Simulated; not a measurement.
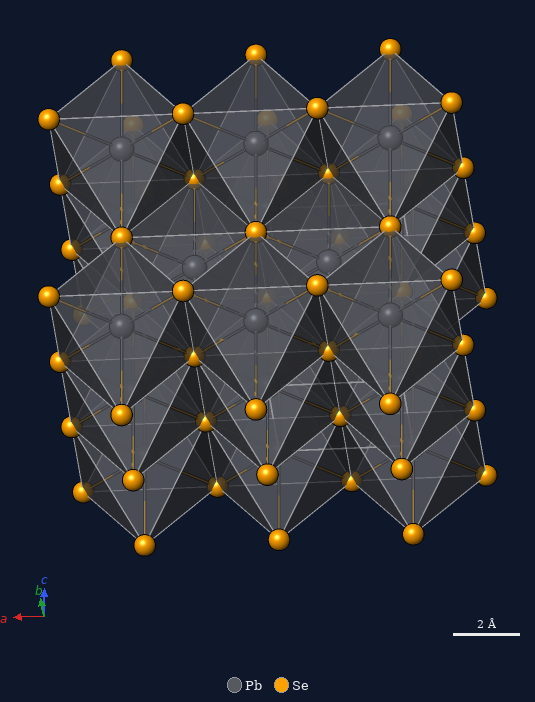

The input geometry (polyhedral view of the cell 2 times as large as that of the calculation, set on its symmetry axes, repeated 2 × 2 × 1, seen at an oblique angle; polyhedra are completed across the faces of the cell).

Single-point calculation of PbSe

PbSe (I4/mmm, 2 atoms in the cell), computed with DFT, HSE06, plane waves, PAW (unnamed code).

The structure was built on a prototype by a generator. The run did not end well. The geometry comes from this level: r2SCAN (a point of a series of strains). It belongs to a series of runs on one base structure; here: biaxial_xy strain -6.0%.

The input:
```yaml
crystal:
  lattice:
    - [0.0, 2.9046155658, 3.088702218]
    - [2.9046155658, 0.0, 3.088702218]
    - [2.9046155658, 2.9046155658, 0.0]
  atoms:
    - { symbol: Pb, position: [0.0, 0.0, 0.0] }
    - { symbol: Se, position: [0.5, 0.5, 0.5] }
kpoints:
  mp_grid: { grid: [6, 6, 6] }
  band_path:
    path:
      - [0.0, 0.0, 0.0]
      - [0.5, 0.0, 0.5]
      - [0.625, 0.25, 0.625]
      - [0.375, 0.375, 0.75]
      - [0.5, 0.5, 0.5]
      - [0.5, 0.25, 0.75]
      - [-0.03125, -0.02832, 0.481771]
      - [-0.015625, 0.015625, 0.5]
    npoints: 1
hamiltonian:
  xc: hse06
scf:
  occupations: { method: fermi_dirac, width: 0.02 }
  n_extra_bands: 4
output:
  forces: true
  stress: true
  eigenvalues: true
```

Launched with:
```bash
dft run input.yaml --threads 4 --pin off --max-ram 3686MiB --backend cpu --events-out ev --progress --plain --runs-dir out
```

The program's output:
```
Warning: output.stress: scf.convergence.dr2_threshold = 1e-7 eV (the SCF's general default) is looser than the 2e-10 eV advised for a printed stress (1e-10 eV for each atom of the cell: 2). What an SCF threshold leaves in a stress goes as its square root, and in the free energy as the threshold itself, and one threshold admits the most on a small cell: of the crystals measured, under no hybrid functional and no lock of the moments, on runs that ended without the residual-converged pass, on stresses that held no estimate of that error, the worst erred by over 100 MPa in a component at 1e-7 eV an atom and by under 5 at 1e-10. Set scf.convergence.dr2_threshold to 2e-10 eV or tighter. The threshold is an SCF's pass mark: one that does not reach it within its budget of iterations ends unconverged, or closes short of it on a stop that the run arms, and scf.convergence.dr2_threshold's page says what that costs each kind of run
Warning: output.stress: scf.exx.energy_threshold = 1e-6 eV is looser than the 2e-8 eV advised for a stress under a hybrid functional (1e-8 eV for each atom of the cell: 2). Every SCF of the exchange loop can meet its threshold on dr2 while the loop round them stops early: no threshold on dr2 bounds what that leaves in the stress. Set scf.exx.energy_threshold to 2e-8 eV or tighter. The threshold is the loop's pass mark: a loop that does not reach it within its budget of cycles ends unconverged, and scf.exx.energy_threshold's page has the law
scf.n_extra_bands = 4 over 15 filled bands (N_el = 30.0): the run solves 19 bands
Engine: dft, x86_64-unknown-linux-gnu
Pseudopotentials: kind: paw
Pseudopotential: Pb, paw, valence charge 14, recommended cutoff 420 eV (normal), Pb.paw
Pseudopotential: Se, paw, valence charge 16, recommended cutoff 420 eV (normal), Se.paw
Functional definition: HSE06
  parameter a = 0.25
  parameter omega = 0.11/bohr
  exchange = pbe_x - a*pbe_x_sr(omega) + a*exact_x_sr(omega)
  correlation = pbe_c
Crystal: 2 atoms, lattice volume = 52.117 Å³
Basis set: ecut = 420 eV, 1015 PW (Γ), exchange–correlation on 60×60×60 points (8 copies of the dense FFT grid, shifted against one another)
Bands: 19, of which v1, the nominal top of the filled ones, is band 15 counted from 1 (14 counted from 0)
Symmetry: 16 space group operations
Space group: I4/mmm (ITA 139), of the structure as read, at distance tolerance 3.7e-5 Å
k-points: 30 of 216
Non-local potential: Pb, projectors of the file, l = 0: 2, l = 1: 2, l = 2: 2, l = 3: 2
Non-local potential: Se, projectors of the file, l = 0: 2, l = 1: 2, l = 2: 3, l = 3: 1
PAW form: soft (Blöchl's): semilocal exchange-correlation on the pseudo side does not see the compensation charge
PAW frozen core: Pb, regenerated for the run's functional, and the local potential with it (the file was generated under x = pbe(κ = 0.804, μ = 0.2195149727645171), c = pbe(β = 0.06672455060314922))
PAW frozen core: Se, regenerated for the run's functional, and the local potential with it (the file was generated under x = pbe(κ = 0.804, μ = 0.2195149727645171), c = pbe(β = 0.06672455060314922))
PAW one-centre angular grid: Pb, 590 points (default); XC on 64 Gauss nodes
PAW one-centre angular grid: Se, 590 points (default); XC on 64 Gauss nodes
Initial density: superposition of atomic densities (neutral atoms: chi_scale 0, normalization atom), corrected by the library's trained network
Initial wavefunctions: pseudopotential atomic-orbital guess
Functional: x = pbe(κ = 0.804, μ = 0.2195149727645171), c = pbe(β = 0.06672455060314922), warm-up for x = pbe(κ = 0.804, μ = 0.2195149727645171) + 0.25 (exact − pbe) at short range (hse, ω = 0.20786987370883472 Å⁻¹), c = pbe(β = 0.06672455060314922); HSE06 as pw.x's `hse` composes it (authors' and Libxc's form: `xc: wpbeh`)
SCF iter   1: F=—  HF=-17376.360677 eV  |F-HF|=—  |Δ(HF+E_count)|=         —  Δρ=1.42e-3  dr2=9.50e-4  ethr=1.77e-3  ⟨swp⟩=8.1  Hψ=2292  notcnv=0
preconditioner: auto → none  [insulator: Δε(μ)=0.199 eV  Ē_g=15.695 eV  σ=0.020 eV  W_gap=0.99  n_scr=14 (ndim 8)  ℏωp=23.0 eV  f_vac=0.013  D(μ)=0.03/eV (n_scr^D=0)]
SCF iter   2: F=—  HF=-17376.360985 eV  |F-HF|=—  |Δ(HF+E_count)|=   3.08e-4  Δρ=5.57e-4  dr2=1.07e-4  ethr=3.17e-6  ⟨swp⟩=4.3  Hψ=1911  notcnv=0  defer=3
SCF iter   3: F=—  HF=-17376.360990 eV  |F-HF|=—  |Δ(HF+E_count)|=   4.75e-6  Δρ=3.04e-4  dr2=2.02e-5  ethr=3.57e-7  ⟨swp⟩=3.8  Hψ=1186  notcnv=0
SCF iter   4: F=-17376.361010 eV  HF=-17376.361008 eV  |F-HF|=1.54e-6  |Δ(HF+E_count)|=   1.87e-5  Δρ=1.08e-4  dr2=2.69e-6  ethr=6.73e-8  ⟨swp⟩=3.3  Hψ=1130  notcnv=0
SCF 1 stopped early in 4 iterations: F = -17376.361010 eV  dr2 = 2.69e-6
  greatest PAW one-centre occupation: 1.000 electrons in one spin orbital (limit 2), on the Se atom at site 1 (counted from 0), in its partial waves of l = 2
Initial density: handed on by an earlier stage of this run
Initial wavefunctions: those handed on with the density
Functional: x = pbe(κ = 0.804, μ = 0.2195149727645171) + 0.25 (exact − pbe) at short range (hse, ω = 0.20786987370883472 Å⁻¹), c = pbe(β = 0.06672455060314922); HSE06 as pw.x's `hse` composes it (authors' and Libxc's form: `xc: wpbeh`)
Exchange kernel: α = 0.2500, screened, ω = 0.2079 Å⁻¹, Wigner–Seitz truncation, v(0) = 1046.7841 eV·Å³, q-mesh 6×6×6, nearest image of the exchange supercell L = 24.65 Å, pair-density grid 18×18×18, without the augmentation charges, whose exchange is taken in its separable form by FFT convolution over the k-point mesh (sized by the pseudopotential files, 24×24×24 at the most), smooth part of the exact exchange by density-matrix convolution
Frozen-core exchange: fock
SCF iter   1: F=—  HF=-17381.525852 eV  |F-HF|=—  |Δ(HF+E_count)|=         —  Δρ=5.60e-3  dr2=1.55e-2  ethr=8.98e-8  ⟨swp⟩=8.1  Hψ=3148  notcnv=0
preconditioner: auto → none  [insulator: Δε(μ)=0.076 eV  Ē_g=17.529 eV  σ=0.020 eV  W_gap=0.74  n_scr=14 (ndim 8)  ℏωp=23.0 eV  f_vac=0.011  D(μ)=0.42/eV (n_scr^D=0)]
SCF iter   2: F=—  HF=-17381.516932 eV  |F-HF|=—  |Δ(HF+E_count)|=   8.92e-3  Δρ=2.28e-3  dr2=2.77e-3  ethr=8.98e-8  ⟨swp⟩=5.0  Hψ=2208  notcnv=0
preconditioner: auto → Kerker (q_TF=auto, 2.488 Å⁻¹)  [metal: Δε(μ)=0.032 eV  Ē_g=17.494 eV  σ=0.020 eV  W_gap=0.38  n_scr=14 (ndim 8)  ℏωp=23.0 eV  f_vac=0.012  D(μ)=0.79/eV (n_scr^D=0)]
SCF iter   3: F=—  HF=-17381.524239 eV  |F-HF|=—  |Δ(HF+E_count)|=   7.31e-3  Δρ=1.62e-3  dr2=9.37e-4  ethr=8.98e-8  ⟨swp⟩=4.9  Hψ=2177  notcnv=0
SCF iter   4: F=—  HF=-17381.524040 eV  |F-HF|=—  |Δ(HF+E_count)|=   1.99e-4  Δρ=7.40e-4  dr2=2.48e-4  ethr=8.98e-8  ⟨swp⟩=4.0  Hψ=1640  notcnv=0
SCF iter   5: F=—  HF=-17381.524305 eV  |F-HF|=—  |Δ(HF+E_count)|=   2.65e-4  Δρ=2.69e-4  dr2=6.58e-5  ethr=8.98e-8  ⟨swp⟩=4.0  Hψ=1424  notcnv=0
SCF iter   6: F=—  HF=-17381.524294 eV  |F-HF|=—  |Δ(HF+E_count)|=   1.07e-5  Δρ=1.04e-4  dr2=1.20e-5  ethr=8.98e-8  ⟨swp⟩=2.9  Hψ=1052  notcnv=0
iter 7 solved again at ethr=6.06e-10 eV; its pass at ethr=2.85e-8 eV (dr2=1.82e-7 eV) is discarded
SCF iter   7: F=-17381.524292 eV  HF=-17381.524292 eV  |F-HF|=1.41e-7  |Δ(HF+E_count)|=   1.95e-6  Δρ=2.10e-5  dr2=3.60e-6  ethr=6.06e-10  ⟨swp⟩=4.3  Hψ=2861  notcnv=0  defer=3
SCF 2 stopped early in 7 iterations: F = -17381.524292 eV  dr2 = 3.60e-6
hybrid outer 1: dexx = +8.954e-3 eV, tail = 6.16e-5 eV
Exchange kernel: α = 0.2500, screened, ω = 0.2079 Å⁻¹, Wigner–Seitz truncation, v(0) = 1046.7841 eV·Å³, q-mesh 6×6×6, nearest image of the exchange supercell L = 24.65 Å, pair-density grid 18×18×18, without the augmentation charges, whose exchange is taken in its separable form by FFT convolution over the k-point mesh (sized by the pseudopotential files, 24×24×24 at the most), smooth part of the exact exchange by density-matrix convolution
Frozen-core exchange: fock
SCF iter   1: F=—  HF=-17381.524338 eV  |F-HF|=—  |Δ(HF+E_count)|=         —  Δρ=4.42e-5  dr2=1.40e-6  ethr=1.03e-6  ⟨swp⟩=2.4  Hψ=1153  notcnv=0
preconditioner: auto → none  [insulator: Δε(μ)=0.130 eV  Ē_g=17.503 eV  σ=0.020 eV  W_gap=0.93  n_scr=14 (ndim 8)  ℏωp=23.0 eV  f_vac=0.013  D(μ)=0.13/eV (n_scr^D=0)]
SCF iter   2: F=—  HF=-17381.524339 eV  |F-HF|=—  |Δ(HF+E_count)|=   1.09e-6  Δρ=1.77e-5  dr2=1.57e-7  ethr=4.26e-9  ⟨swp⟩=4.0  Hψ=1840  notcnv=0
SCF iter   3: F=—  HF=-17381.524339 eV  |F-HF|=—  |Δ(HF+E_count)|=   3.99e-7  Δρ=7.30e-6  dr2=1.44e-8  ethr=2.13e-10  ⟨swp⟩=3.9  Hψ=1581  notcnv=0  defer=1
SCF iter   4: F=-17381.524339 eV  HF=-17381.524339 eV  |F-HF|=2.42e-9  |Δ(HF+E_count)|=   5.97e-9  Δρ=1.67e-6  dr2=2.31e-9  ethr=4.62e-11  ⟨swp⟩=2.4  Hψ=1109  notcnv=0  defer=1
SCF 3 converged in 4 iterations: F = -17381.524339 eV  dr2 = 2.31e-9
  Residual-converged pass: ⟨swp⟩=3.3  Hψ=1305  notcnv=0  max |occ|·‖R‖ = 2.4e-6 eV (tolerance 2.4e-6 eV)  dr2=2.26e-9  dr2_onsite=4.35e-9  max |Δocc| = 5.2e-11
```

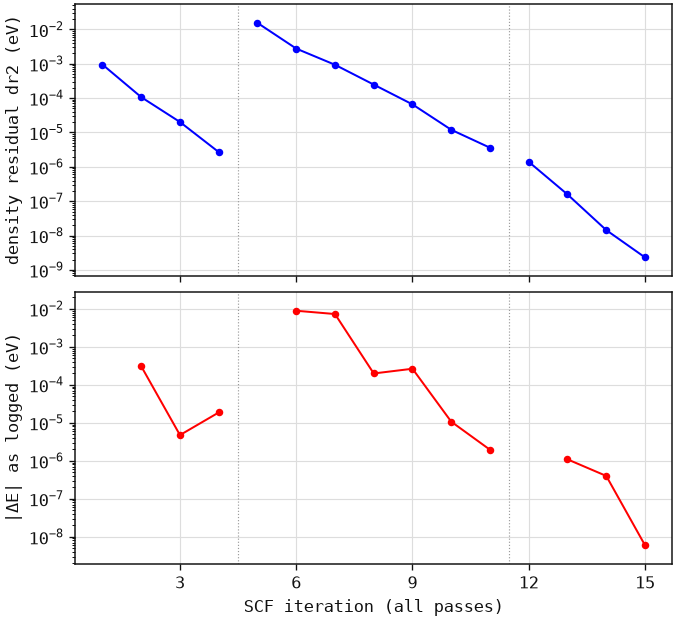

Convergence of the self-consistent field: density residual dr2 and size of the energy change against the SCF iteration. The run starts with a semilocal functional; after that each stretch between dotted lines is one SCF of the hybrid functional between two exact rebuilds of the exchange operator by the outer loop. Early passes are stopped at a loose threshold. The passes take 4, 7 and 4 iterations.

```
hybrid outer 2: dexx = +4.692e-7 eV, tail = 2.33e-8 eV, Δε = 3.54e-3 eV (about 1.29e-4 eV left of the loop's levels)
NSCF: frozen V_eff on 8 k-points
```

What the run reported:

- outcome: stopped at the time limit
- space group (tolerance 0.01 Å): I4/mmm (139)
- hardware: 4 threads of an x86-64 CPU, shared host
- wall time: 4.6 min (CPU time 4.4 min)
- peak memory: 1.8 GiB

The run was cut off by its time limit, so the output is incomplete. The program warns: the exchange loop's threshold is looser than advised for the stress; the SCF threshold is looser than advised for the printed stress.
